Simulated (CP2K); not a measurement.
# Trichloroethylene: bond lengths and angles

Trichloroethylene (C₂HCl₃), its geometry optimised with PBE in CP2K. Hydrogen atoms carry no label.

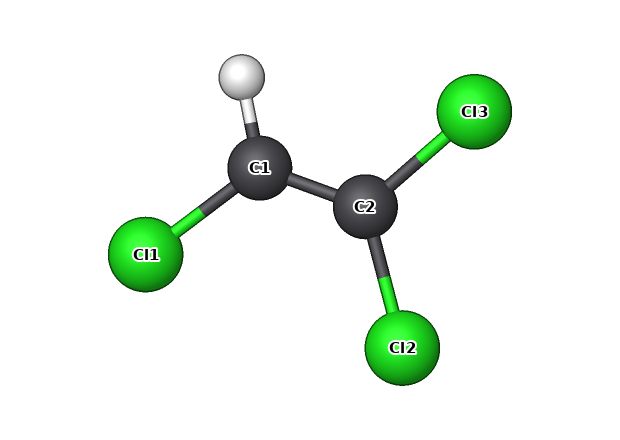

All atoms other than hydrogen lie in one plane, to within 0.01 Å. Among the bonds without hydrogen the shortest is a C–C bond with 1.345 Å, the longest a C–Cl bond with 1.731 Å.

| bond | length (Å) |
| --- | --- |
| Cl1–C1 | 1.717 |
| C1–C2 | 1.345 |
| C2–Cl2 | 1.718 |
| C2–Cl3 | 1.731 |

| angle | degrees |
| --- | --- |
| Cl1–C1–C2 | 123.9 |
| C1–C2–Cl2 | 124.2 |
| C1–C2–Cl3 | 120.0 |
| Cl2–C2–Cl3 | 115.8 |

Cost of the run (CP2K, relaxation, PBE, C2HCl3, 6 atoms, basis TZV2P-MOLOPT): 60 s of wall time on 2 threads of Arm Neoverse V1, shared host.
